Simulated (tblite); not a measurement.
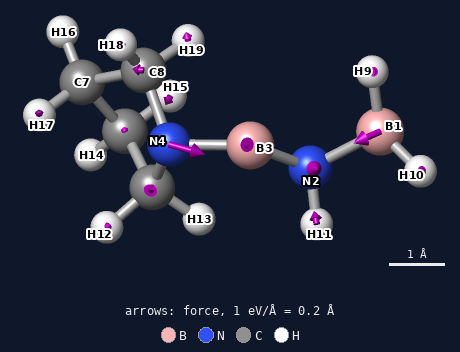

Starting geometry of C4H11B2N2 (multiplicity 2) with the computed forces as purple arrows. Style: ball-and-stick. Shown at a tilt.

All numbers below come from GFN2-xTB geometry optimisation, gas phase in tblite 0.8.0. 

Is this structure relaxed? If not, where do the atoms go?

Answer. It isn't relaxed: the largest force vector, on an N atom, is 3.52 eV/Å. The final displacements have little in common with the starting forces (cosine between the two patterns 0.23). The atom that moves furthest after the best rigid fit is an H atom (1.18 Å). By element the largest moves are H 1.18 Å, N 0.91 Å, B 0.77 Å, C 0.71 Å. Near-neighbour distances that change, for instance: B–N 1.538 → 1.395 Å, B–N 1.520 → 1.383 Å, B–N 1.510 → 1.434 Å, C–N 1.442 → 1.471 Å. Among the angles between lasting bonds that change: B–N–B 104.9° → 129.8°, B–N–C 111.2° → 125.4°, B–N–C 113.1° → 125.3°. After 170 geometry steps the energy has fallen by 232.2 kJ/mol.

The GFN2-xTB geometry optimisation behind this (19 atoms in its input) took 0.9 s (wall time) on one thread of Arm Neoverse V2, with a peak memory of 0.18 GiB. The host was shared, so the time is rough.
